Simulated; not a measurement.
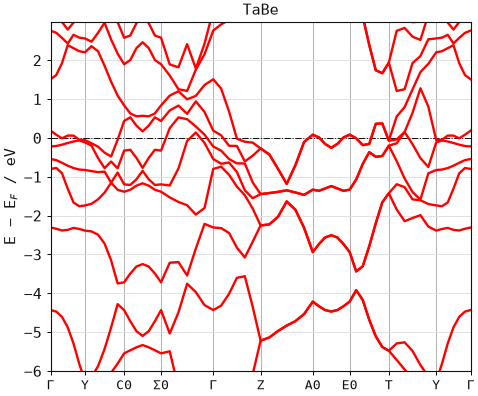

Simulated data, not a measurement (program: the program).

Band structure. Energies are counted from the Fermi level. The path runs straight from each named point to the next. The path has few k points, so lines between them are rough.

This input was run:

```
crystal:
  lattice:
    - [3.341236, 0.0, 0.0]
    - [1.670618, -4.420815, 0.0]
    - [0.0, 0.0, -3.219867]
  atoms:
    - { symbol: Ta, position: [0.146, 0.708, 0.75] }
    - { symbol: Ta, position: [0.854, 0.292, 0.25] }
    - { symbol: Be, position: [0.44, 0.12, 0.75] }
    - { symbol: Be, position: [0.56, 0.88, 0.25] }
  symmetry: { tolerance: 0.0003 }
kpoints:
  mp_grid: { grid: [9, 9, 9], shift: [0, 0, 0] }
  band_path:
    path:
      - [0.0, 0.0, 0.0]
      - [0.0, -0.5, 0.0]
      - [0.42859648, -0.28570176, 0.0]
      - [0.57140352, 0.28570176, 0.0]
      - [0.0, 0.0, 0.0]
      - [0.0, 0.0, -0.5]
      - [0.57140352, 0.28570176, -0.5]
      - [0.42859648, -0.28570176, -0.5]
      - [0.0, -0.5, -0.5]
      - [0.0, -0.5, 0.0]
      - [0.0, 0.0, 0.0]
    npoints: 6
magnetization:
  spin_polarized: false
scf:
  occupations: { method: fermi_dirac }
  lower_state_search: "off"
  max_iter: 200
hamiltonian:
  pseudopotentials: { kind: paw }
  xc: pbe
basis:
  ecutwfc: 420
  fft_grid_basis: typed
output:
  forces: true
  stress: true
  eigenvalues: true
  bader: true
  populations: true
  elf: true
  write_potential: true
  volumetric_format: npy
  dos:
    e_range: [-12, 8]
    de: 0.05
    projected: { site_lists: { Be: [Be], Ta: [Ta] } }
checkpoint:
  read: saved_state
```

Question: Is there a gap at the Fermi level?

Answer: A metal: bands cross the Fermi level along this path.

Question: Which levels at T lie nearest to the Fermi level?

Answer: At T the nearest levels lie 0.07 eV below and 1.94 eV above the Fermi level.

The structure was built from a prototype or by substitution, so it need not be a known phase. The atoms aren't at rest in this cell (largest force 1.0 eV/Å), so the relaxed material can differ. The cell is at 23 GPa in this functional. Spin-orbit coupling is left out, which matters for Ta.

The run behind this (4 atoms in its input) took 88 s of wall time on one thread (processor not recorded). The program was a development build.
